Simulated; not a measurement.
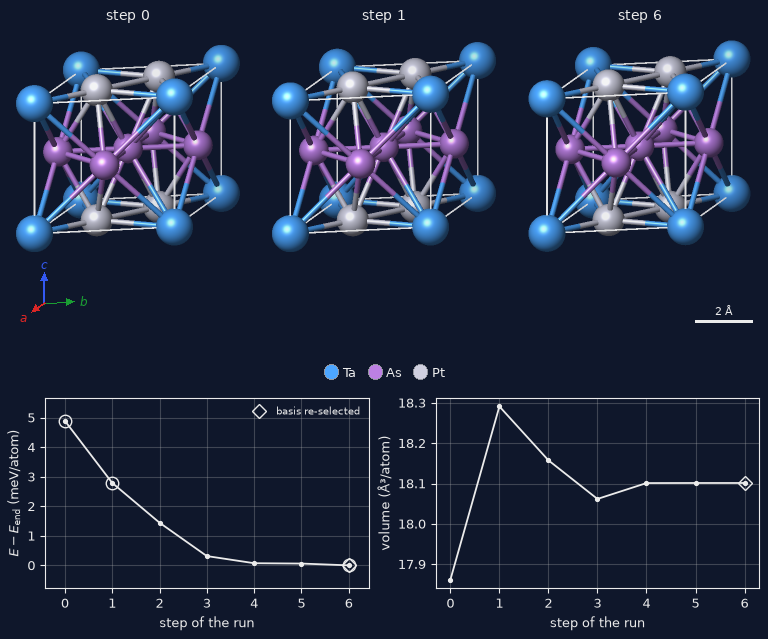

Frames of a relaxation of solid TaAs3Pt2 (built on the ScCo3B2-191 type type), marked on the history of the run. The picture is a ball-and-stick view of the cell of the calculation, seen slightly off an axis.

The calculation used an electronic-structure code, DFT, r2SCAN+rVV10, plane waves, PAW.

Input file:
```yaml
crystal:
  lattice:
    - [5.0830934805, 0.0, 0.0]
    - [-2.5415467402, 4.4020880839, 0.0]
    - [0.0, 0.0, 4.7893509412]
  atoms:
    - { symbol: Ta, position: [0.0, 0.0, 0.0] }
    - { symbol: As, position: [0.5, 0.0, 0.5] }
    - { symbol: As, position: [0.0, 0.5, 0.5] }
    - { symbol: As, position: [0.5, 0.5, 0.5] }
    - { symbol: Pt, position: [0.3333333333, 0.6666666667, 0.0] }
    - { symbol: Pt, position: [0.6666666667, 0.3333333333, 0.0] }
kpoints:
  mp_grid: { grid: [6, 6, 6] }
hamiltonian:
  xc: r2scan
  dispersion: rvv10
scf:
  occupations: { method: fermi_dirac, width: 0.03 }
relax:
  f_tol: 0.01
  cell: {}
  max_steps: 120
```

Run as
```bash
dft run input.yaml --threads 2 --pin off --max-ram 2211MiB --backend cpu --events-out ev --progress --plain --runs-dir out
```

**Describe the path.**

After 5 accepted moves (6 points after the start) the energy has fallen by 4.9 meV per atom. All forces vanish by symmetry, so only the cell relaxes. The pressure goes from 1.45 to 0.00 GPa. The SCF was repeated once at an unchanged geometry on a basis and grid sized afresh for the cell, which shifted the energy by 0.1 meV per atom at most. No atom moves by more than 0.005 Å relative to the cell. Cell: a = b 5.083 → 5.030 Å (−1.0 %), c 4.789 → 4.956 Å (+3.5 %). Volume +1.3 %. Among the contacts that change: As2–Pt5 2.808 → 2.872 Å, Ta1–As2 3.492 → 3.531 Å, Ta1–Pt5 2.935 → 2.904 Å, Pt5–Pt6 2.935 → 2.904 Å. The space group stays P6/mmm (No. 191). From step 0 to 1: volume +2.4 %, energy −2.1 meV per atom. From step 1 to 6: volume −1.0 %, energy −2.8 meV per atom.

```csv
step,"E − E(0), meV/atom","pressure, GPa","volume, Å³/atom",note
0,0.00,1.45,17.861,
1,-2.10,-1.77,18.291,
2,-3.45,-0.72,18.158,
3,-4.58,0.18,18.062,
4,-4.82,0.04,18.101,
5,-4.83,0.00,18.101,
6,-4.89,0.00,18.101,"same geometry, new basis"
```

Time and hardware: the r2SCAN+rVV10 relaxation behind this (6 atoms in its input) took 86 s of wall time on 2 threads of Arm Neoverse V2, with a peak memory of 0.95 GiB. The host was shared, so the time is rough. The program was a development build.
